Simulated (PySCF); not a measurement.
# wB97M-V/def2-TZVPP run of KBr (SMILES [K][Br])

What is the energy change on altering one bond length of KBr at wB97M-V/def2-TZVPP? 

Program for the calculation: PySCF 2.14.0.

4 further runs of the same task are left out: 4 set aside as unsound or not needed. Runs told in other sessions of the task aren't counted.

## Step 1: The structure to begin with

KBr has 2 atoms, charge 0, and is taken as a singlet. As SMILES, `[K][Br]`. The coordinates come from a PBE0-D4/def2-TZVP relaxation.

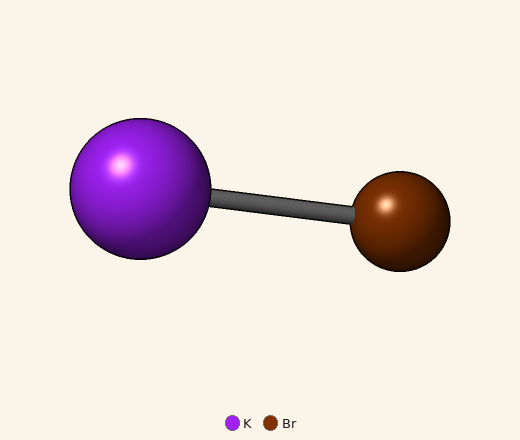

Viewed from a chosen angle; potassium purple, bromine brown.

## Step 2: A single-point energy at wB97M-V/def2-TZVPP

calc.py reads:

```python
# [K][Br]
from pyscf import gto, dft

mol = gto.Mole()
mol.atom = [
    ('K', (1.227000, -0.459700, 0.613400)),
    ('Br', (-1.197500, 0.399500, -0.609300)),
]
mol.charge = 0
mol.verbose = 3
mol.basis = 'def2-tzvpp'
mol.max_memory = 1860
mol.build()

mf = dft.RKS(mol, xc='wb97m-v')
mf.nlcgrids.level = 1
mf.conv_tol = 1e-10
mf.grids.level = 5
mf.kernel()
if not mf.converged:
    mf = mf.newton().run(mf.mo_coeff, mf.mo_occ)

energy = mf.e_tot
print('E = %.10f Eh' % energy)
```

Command:

```
OMP_NUM_THREADS=1 python calc.py
```

Log:

```text
converged SCF energy = -3173.99466135112
E = -3173.9946613511 Eh
```

Wall time 28 s (1 thread of Arm Neoverse V1, shared host); peak memory 0.41 GiB.

## Step 3: The distorted shape at the same level

input.xyz reads:

```xyz
2
BrK
K      1.590706    -0.588591     0.796821
Br    -1.197500     0.399500    -0.609300
```

input.py reads:

```python
from pyscf import gto, dft

molecule = gto.M(
    atom='input.xyz',
    basis='def2-tzvpp',
    verbose=3,
    max_memory=1860,
)

calc0 = dft.RKS(molecule, xc='wb97m-v')
calc0.nlcgrids.level = 1
calc0.conv_tol = 1e-10
calc0.grids.level = 5
calc0.kernel()
if not calc0.converged:
    calc0 = calc0.newton().run(calc0.mo_coeff, calc0.mo_occ)

etot = calc0.e_tot
print(f'total energy: {etot:.8f} hartree')
```

Command:

```
OMP_NUM_THREADS=1 python input.py
```

Log:

```text
converged SCF energy = -3173.98539944018
total energy: -3173.98539944 hartree
```

Wall time 30 s (1 thread of Arm Neoverse V1, shared host); peak memory 0.41 GiB.

## Step 4: What came out

At wB97M-V/def2-TZVPP:

```
                                                          quantity           value
                                         first shape: total energy  -3173.99466 Eh
                                        first shape: dipole moment         10.71 D
                                          first shape: HOMO energy        -7.96 eV
                                          first shape: LUMO energy        -0.86 eV
                                        first shape: HOMO–LUMO gap         7.10 eV
                                     distorted shape: total energy  -3173.98540 Eh
                                    distorted shape: dipole moment         12.76 D
                                      distorted shape: HOMO energy        -7.51 eV
                                      distorted shape: LUMO energy        -1.12 eV
                                    distorted shape: HOMO–LUMO gap         6.39 eV
energy change with the K1–Br2 bond stretched from 2.848 to 3.275 Å        0.252 eV
```

What this shows: With the K1–Br2 bond stretched from 2.848 to 3.275 Å the energy rises by 0.25 eV (24.3 kJ/mol). The first shape isn't relaxed at this level, so the change isn't measured from a minimum.
